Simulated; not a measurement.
SiH2Cl3OF: geometry relaxation

SiH2Cl3OF, computed with RKS B3LYP-D4/def2-SVP.

The input holds or restrains some coordinates. It belongs to a series of runs on one base structure; here: pulled along the bonds that form and break, towards end B. Figures and captions count atoms from 1; the log counts them from 0 in places.

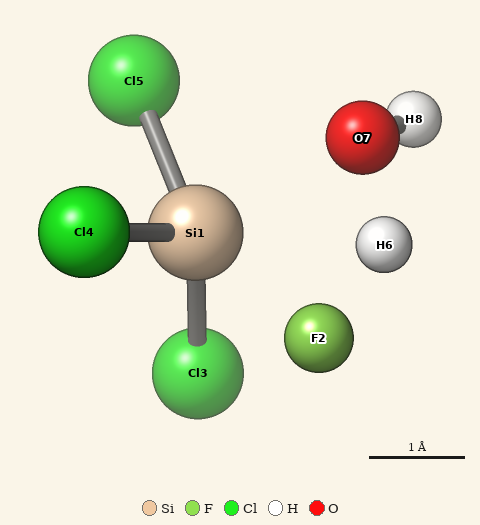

The structure as given in the input (ball-and-stick view, seen at a tilt; atoms are numbered from 1 in the order of the input).

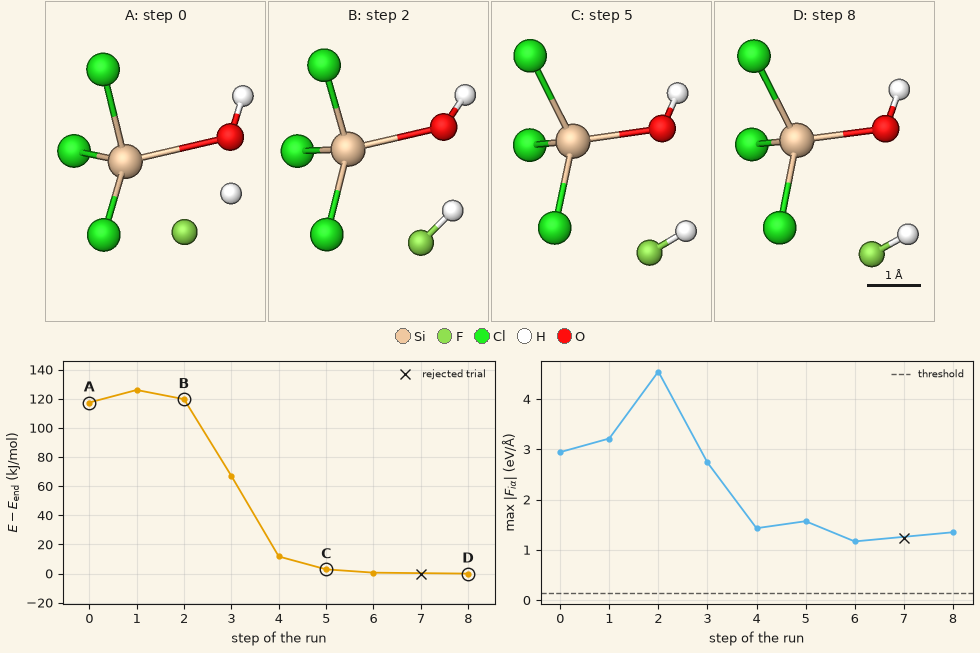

Frames of the restrained relaxation (ball-and-stick view, seen at a tilt) above the curves, on which the letters mark them (the first geometry is step 0 here and step 1 in the log).

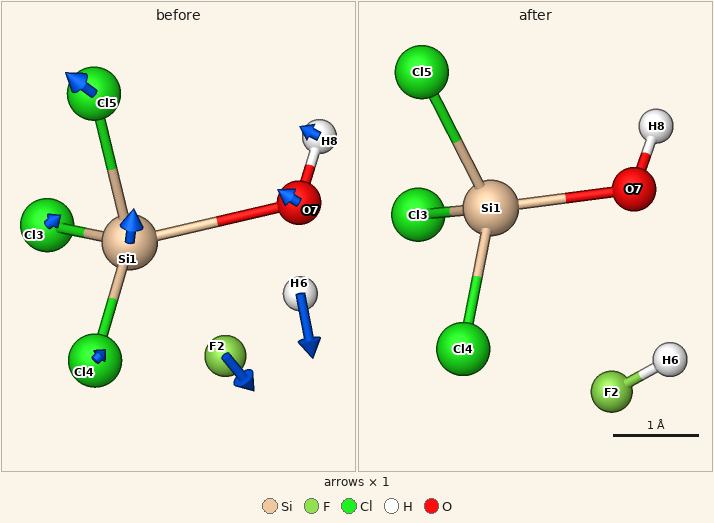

Before (left) and after (right) the restrained relaxation, at one scale (ball-and-stick view, seen at a tilt). The blue arrows give the displacements, at true length. The largest move after the best rigid fit is that of H6, 0.82 Å. Largest moves by element: H 0.82 Å, F 0.63 Å, Cl 0.48 Å, Si 0.45 Å, O 0.31 Å. Among the contacts that change: Si1–O7 2.065 → 1.717 Å, F2–H6 1.203 → 0.912 Å, Si1–Cl4 1.995 → 2.037 Å, Si1–Cl3 2.010 → 2.045 Å. New bonds form: F2–H6 (1.20 → 0.91 Å). Among the angles that change: Cl5–Si1–O7 89.7° → 108.3°, Cl3–Si1–Cl4 123.9° → 113.2°, Cl3–Si1–O7 118.4° → 112.5°. The energy falls by 117.5 kJ/mol in 8 geometry steps. Largest force component: 2.9 eV/Å at the start, 1.4 eV/Å at the end. The line search rejected the trial step at point 7 (counted from 0) and went back. (Atoms are counted from 1 in the order of the input.)

The input that produced these results follows, with the program's output.

## Input file
```yaml
crystal:
  periodic: [false, false, false]
  atoms:
    - { symbol: Si, position_ang: [-0.4356, 0.518, -0.254] }
    - { symbol: F, position_ang: [-0.9195, -1.2938, 0.452] }
    - { symbol: Cl, position_ang: [-1.0664, -0.1541, -2.0401] }
    - { symbol: Cl, position_ang: [-1.6423, 1.2939, 1.1328] }
    - { symbol: Cl, position_ang: [0.8023, 2.0638, -0.7748] }
    - { symbol: H, position_ang: [0.2383, -1.3087, 0.7792] }
    - { symbol: O, position_ang: [1.1565, -0.4384, 0.6492] }
    - { symbol: H, position_ang: [1.8667, -0.6806, 0.0557] }
basis:
  gaussian: { orbitals: def2-SVP }
hamiltonian:
  xc: b3lyp
  dispersion: d4
relax:
  f_tol: 0.15
  max_steps: 25
  restrain:
    - { distance: [0, 6], at: 1.77, k: 30.0 }
    - { distance: [5, 1], at: 0.88, k: 30.0 }
    - { distance: [0, 1], at: 2.98, k: 30.0 }
    - { distance: [5, 6], at: 2.27, k: 30.0 }
```

Launched with:
```bash
dft run input.yaml --threads 2 --pin off --max-ram 3072MiB --backend cpu --events-out ev --progress --plain --runs-dir out
```

## The program's output
```
The last accepted step is kept in [file] (removed where the run ends without a failure and the disk answers)
Engine: dft, x86_64-unknown-linux-gnu
Functional definition: B3LYP
  parameter a0 = 0.2
  parameter ax = 0.72
  parameter ac = 0.81
  exchange = (1 - a0 - ax)*slater_x + ax*b88_x + a0*exact_x
  correlation = (1 - ac)*vwn_rpa_c + ac*lyp_c
1080 factors; integrals over basis functions are off by at most 2.6e-4 eV
mean field evaluation 1: about -50224.4406 eV, gradient 5.4e1 eV
mean field evaluation 2: about -50214.0564 eV, gradient 9.1e1 eV
mean field evaluation 4: about -50229.4839 eV, gradient 5.0e0 eV
mean field evaluation 8: about -50229.5308 eV, gradient 5.7e-2 eV
mean field -50229.53081849 eV, -1845.9012107808 hartree, gradient 3.5e-5 eV, S^2 0.000000; 0 other end points of the search recorded, 0 dependent functions left out
the calculation of the forces begins
reference -50229.53104832 eV, -1845.9012192268 hartree; 42, 42 occupied and 68, 68 virtual orbitals, 1080 factors
relax step   1: F+E_penalty+E_count = -50230.00823015 eV  Δ(F+E_penalty+E_count) = +0.000e0 eV  max|allowed force component| = 2.944e0 eV/Å  E_restraint = 32.11610010 eV  max|allowed force component, restraints' pulls added| = 3.061e1 eV/Å  Δτ_max = 0.0000 Å  (26 SCF iters, accepted)
  distance Si 0 - O 6 = 2.0652 Å
  distance H 5 - F 1 = 1.2032 Å
  distance Si 0 - F 1 = 2.0038 Å
  distance H 5 - O 6 = 1.2718 Å
these checks for a lower state are left out or cut short: starts, cluster_reference, orbital_swaps, neighbouring_geometries, increment
1080 factors; integrals over basis functions are off by at most 3.4e-4 eV
mean field evaluation 16: about -50228.2128 eV, gradient 1.9e1 eV
mean field -50229.43700411 eV, -1845.8977631659 hartree, gradient 1.2e-5 eV, S^2 0.000000; 0 other end points of the search recorded, 0 dependent functions left out
[... from here on the field's lines of each further geometry are left out, up to the last ...]
relax step   2: F+E_penalty+E_count = -50229.91904783 eV  Δ(F+E_penalty+E_count) = +8.918e-2 eV  max|allowed force component| = 3.216e0 eV/Å  E_restraint = 14.79958412 eV  max|allowed force component, restraints' pulls added| = 2.146e1 eV/Å  Δτ_max = 0.1949 Å  (35 SCF iters, accepted)
relax step   3: F+E_penalty+E_count = -50229.98439395 eV  Δ(F+E_penalty+E_count) = -6.535e-2 eV  max|allowed force component| = 4.547e0 eV/Å  E_restraint = 4.58274228 eV  max|allowed force component, restraints' pulls added| = 1.099e1 eV/Å  Δτ_max = 0.1947 Å  (33 SCF iters, accepted)
relax step   4: F+E_penalty+E_count = -50230.53078964 eV  Δ(F+E_penalty+E_count) = -5.464e-1 eV  max|allowed force component| = 2.738e0 eV/Å  E_restraint = 0.40195468 eV  max|allowed force component, restraints' pulls added| = 3.739e0 eV/Å  Δτ_max = 0.1952 Å  (29 SCF iters, accepted)
relax step   5: F+E_penalty+E_count = -50231.10371243 eV  Δ(F+E_penalty+E_count) = -5.729e-1 eV  max|allowed force component| = 1.432e0 eV/Å  E_restraint = 0.06085667 eV  max|allowed force component, restraints' pulls added| = 7.147e-1 eV/Å  Δτ_max = 0.1946 Å  (29 SCF iters, accepted)
relax step   6: F+E_penalty+E_count = -50231.19515064 eV  Δ(F+E_penalty+E_count) = -9.144e-2 eV  max|allowed force component| = 1.571e0 eV/Å  E_restraint = 0.04428392 eV  max|allowed force component, restraints' pulls added| = 5.648e-1 eV/Å  Δτ_max = 0.1328 Å  (29 SCF iters, accepted)
relax step   7: F+E_penalty+E_count = -50231.21876505 eV  Δ(F+E_penalty+E_count) = -2.361e-2 eV  max|allowed force component| = 1.169e0 eV/Å  E_restraint = 0.06013543 eV  max|allowed force component, restraints' pulls added| = 2.716e-1 eV/Å  Δτ_max = 0.0516 Å  (28 SCF iters, accepted)
relax step   8: F+E_penalty+E_count = -50231.22997521 eV  Δ(F+E_penalty+E_count) = -1.121e-2 eV  max|allowed force component| = 1.231e0 eV/Å  E_restraint = 0.07215267 eV  max|allowed force component, restraints' pulls added| = 6.286e-1 eV/Å  Δτ_max = 0.0940 Å  (28 SCF iters, rejected (line search))
the calculation of the forces begins
reference -50230.74135148 eV, -1845.9456970475 hartree; 42, 42 occupied and 68, 68 virtual orbitals, 1080 factors
relax step   9: F+E_penalty+E_count = -50231.22555706 eV  Δ(F+E_penalty+E_count) = -6.792e-3 eV  max|allowed force component| = 1.351e0 eV/Å  E_restraint = 0.05963927 eV  max|allowed force component, restraints' pulls added| = 1.433e-1 eV/Å  Δτ_max = 0.0470 Å  (28 SCF iters, accepted)
  distance Si 0 - O 6 = 1.7168 Å
  distance H 5 - F 1 = 0.9122 Å
  distance Si 0 - F 1 = 2.9875 Å
  distance H 5 - O 6 = 2.2628 Å
1080 factors; integrals over basis functions are off by at most 3.4e-4 eV
mean field -50230.74111777 eV, -1845.9456884590 hartree, gradient 1.0e-5 eV, S^2 0.000000; 1 other end points of the search recorded, 0 dependent functions left out
the calculation of the forces begins
reference -50230.74135148 eV, -1845.9456970475 hartree; 42, 42 occupied and 68, 68 virtual orbitals, 1080 factors
Total energy: -50231.22579077 eV, -1845.9634998630 hartree
Atom 0 at    -0.064192     0.770389    -0.306667 Å, force     1.110614    -0.704399     0.685625 eV/Å
Atom 1 at    -1.080121    -1.874659     0.640176 Å, force    -0.892940    -0.259400    -0.436608 eV/Å
Atom 2 at    -0.845147    -0.137671    -1.964208 Å, force     0.005919     0.011894    -0.009024 eV/Å
Atom 3 at    -1.468118     1.218459     1.099772 Å, force     0.009350    -0.005480    -0.017718 eV/Å
Atom 4 at     0.821962     2.518687    -0.933986 Å, force     0.018065    -0.001597    -0.001156 eV/Å
Atom 5 at    -0.312104    -1.807558     1.127838 Å, force     0.956906     0.231508     0.459091 eV/Å
Atom 6 at     1.127991    -0.191544     0.468459 Å, force    -1.351207     0.766059    -0.603977 eV/Å
Atom 7 at     1.819728    -0.496002    -0.131385 Å, force     0.143293    -0.038585    -0.076232 eV/Å
Dipole moment:     0.460895    -0.152533    -0.002949 e Å
```

## Trajectory as extended XYZ (Å, eV, eV/Å), 9 frames, from step=1 to step=9
```
8
Properties=species:S:1:pos:R:3:forces:R:3 step=1 energy=-50230.00823
Si   -0.4356    0.5180   -0.2540    2.2211  -2.3265   1.4597
F    -0.9195   -1.2938    0.4520    0.7493   0.3217   0.1608
Cl   -1.0664   -0.1541   -2.0401   -0.3982  -0.1569  -0.8794
Cl   -1.6423    1.2939    1.1328   -0.7526   0.5649   0.6173
Cl    0.8023    2.0638   -0.7748    0.3031   0.6208  -0.2656
H     0.2383   -1.3087    0.7792    0.3456   1.2179  -0.6062
O     1.1565   -0.4384    0.6492   -2.9444  -0.1611  -0.0134
H     1.8667   -0.6806    0.0557    0.4760  -0.0808  -0.4733
8
Properties=species:S:1:pos:R:3:forces:R:3 step=2 energy=-50229.91905
Si   -0.3324    0.6136   -0.2718    1.3746  -3.1865   1.6019
F    -0.9394   -1.4711    0.5303    2.3478  -0.0338   0.6684
Cl   -1.0658   -0.1509   -2.0410   -0.0049   0.0651   0.3005
Cl   -1.6437    1.2989    1.1334    0.0107  -0.0964  -0.1126
Cl    0.8236    2.0944   -0.7859    1.3073   2.6066  -1.0291
H     0.0890   -1.4184    0.7910   -1.9062   0.4765  -0.5711
O     1.1885   -0.2934    0.5986   -3.2155  -0.0653  -0.3532
H     1.8802   -0.6729    0.0454    0.0862   0.2338  -0.5048
8
Properties=species:S:1:pos:R:3:forces:R:3 step=3 energy=-50229.98439
Si   -0.2371    0.6989   -0.2887    0.0554  -4.5467   2.0479
F    -0.9448   -1.6222    0.5985   -1.3858  -0.3997  -0.2643
Cl   -1.0622   -0.1482   -2.0266    0.3270   0.2799   0.8654
Cl   -1.6367    1.2915    1.1256    0.5245  -0.3177  -0.5302
Cl    0.8492    2.1474   -0.8068    2.2042   4.4469  -1.7705
H    -0.0575   -1.5451    0.8106    1.5600   0.3293   0.5022
O     1.2135   -0.1539    0.5494   -2.6100  -0.4009  -0.7911
H     1.8756   -0.6681    0.0380   -0.6752   0.6089  -0.0595
8
Properties=species:S:1:pos:R:3:forces:R:3 step=4 energy=-50230.53079
Si   -0.1477    0.7519   -0.2959    0.3361  -2.7014   1.2739
F    -1.0090   -1.7967    0.6581   -2.2809  -0.4197  -0.5416
Cl   -1.0430   -0.1363   -1.9871    0.5596   0.3274   0.9230
Cl   -1.6057    1.2753    1.0996    0.7332  -0.2793  -0.5650
Cl    0.8952    2.2894   -0.8673    0.8945   2.7383  -1.1717
H    -0.1456   -1.6904    0.8595    2.4612   0.4164   0.7157
O     1.2192   -0.0478    0.4983   -2.2200  -0.5592  -0.5276
H     1.8367   -0.6454    0.0347   -0.4839   0.4775  -0.1067
8
Properties=species:S:1:pos:R:3:forces:R:3 step=5 energy=-50231.10371
Si   -0.0796    0.7946   -0.3051    0.7177  -1.2532   0.7180
F    -1.0565   -1.8607    0.6540   -0.6491  -0.2146  -0.1901
Cl   -0.9770   -0.1263   -1.9333    0.4152   0.1814   0.3545
Cl   -1.5360    1.2609    1.0704    0.4104  -0.0301  -0.1829
Cl    0.8682    2.4649   -0.9471    0.1064   0.6130  -0.2787
H    -0.1943   -1.8270    0.9635    0.7261   0.2298   0.2960
O     1.1607   -0.0918    0.4963   -1.4317   0.0789  -0.6158
H     1.8146   -0.6144    0.0014   -0.2949   0.3948  -0.1009
8
Properties=species:S:1:pos:R:3:forces:R:3 step=6 energy=-50231.19515
Si   -0.0822    0.7926   -0.2922    1.5709  -0.7694   0.5895
F    -1.0556   -1.8785    0.6301   -1.0638  -0.2445  -0.4729
Cl   -0.8454   -0.1431   -1.9392   -0.0490  -0.0152  -0.0588
Cl   -1.4845    1.2667    1.0961   -0.0512  -0.0036   0.0694
Cl    0.8249    2.5222   -0.9545   -0.0588  -0.0275   0.0423
H    -0.2635   -1.8369    1.0756    1.1112   0.2527   0.5286
O     1.1301   -0.1559    0.4894   -1.3670   0.6539  -0.6943
H     1.7762   -0.5671   -0.1055   -0.0924   0.1535  -0.0038
8
Properties=species:S:1:pos:R:3:forces:R:3 step=7 energy=-50231.21876
Si   -0.0557    0.7769   -0.3057    0.9002  -0.6145   0.8267
F    -1.0610   -1.8761    0.6324   -0.8640  -0.2495  -0.4119
Cl   -0.8468   -0.1387   -1.9536    0.0512  -0.0021  -0.0315
Cl   -1.4721    1.2459    1.0865    0.0408  -0.0376  -0.0293
Cl    0.8184    2.5289   -0.9367    0.0638  -0.0278  -0.0205
H    -0.2902   -1.8304    1.1194    0.9031   0.2294   0.4458
O     1.1251   -0.1822    0.4910   -1.1689   0.7171  -0.8586
H     1.7823   -0.5243   -0.1334    0.0738  -0.0150   0.0793
8
Properties=species:S:1:pos:R:3:forces:R:3 step=8 energy=-50231.22998 accepted=F
Si   -0.0626    0.7636   -0.2955    1.1638  -0.6396   0.5173
F    -1.0821   -1.8986    0.6228   -0.4737  -0.2194  -0.2012
Cl   -0.8358   -0.1419   -1.9582   -0.0182   0.0169  -0.0120
Cl   -1.4756    1.2047    1.1051    0.0576  -0.0321  -0.0110
Cl    0.8254    2.5130   -0.9269   -0.0242  -0.0136   0.0352
H    -0.3453   -1.7636    1.1560    0.5716   0.1812   0.2346
O     1.1430   -0.1955    0.4580   -1.2307   0.6930  -0.6657
H     1.8329   -0.4816   -0.1612   -0.0461   0.0137   0.1028
8
Properties=species:S:1:pos:R:3:forces:R:3 step=9 energy=-50231.22556
Si   -0.0642    0.7704   -0.3067    1.1106  -0.7044   0.6856
F    -1.0801   -1.8747    0.6402   -0.8929  -0.2594  -0.4366
Cl   -0.8451   -0.1377   -1.9642    0.0059   0.0119  -0.0090
Cl   -1.4681    1.2185    1.0998    0.0094  -0.0055  -0.0177
Cl    0.8220    2.5187   -0.9340    0.0181  -0.0016  -0.0012
H    -0.3121   -1.8076    1.1278    0.9569   0.2315   0.4591
O     1.1280   -0.1915    0.4685   -1.3512   0.7661  -0.6040
H     1.8197   -0.4960   -0.1314    0.1433  -0.0386  -0.0762
```

## Key numbers

```tsv
quantity	value
outcome	converged under the restraints of the input
total energy	−50231.2258 eV
mean-field energy	−50230.7414 eV
largest force (length of the vector) at the end, held atoms and coordinates included	1.667 eV/Å
hardware	2 threads of Intel Xeon (Sapphire Rapids), 16 GiB of memory available, shared host
wall time	34 s (CPU time 64 s)
peak memory	0.29 GiB
```
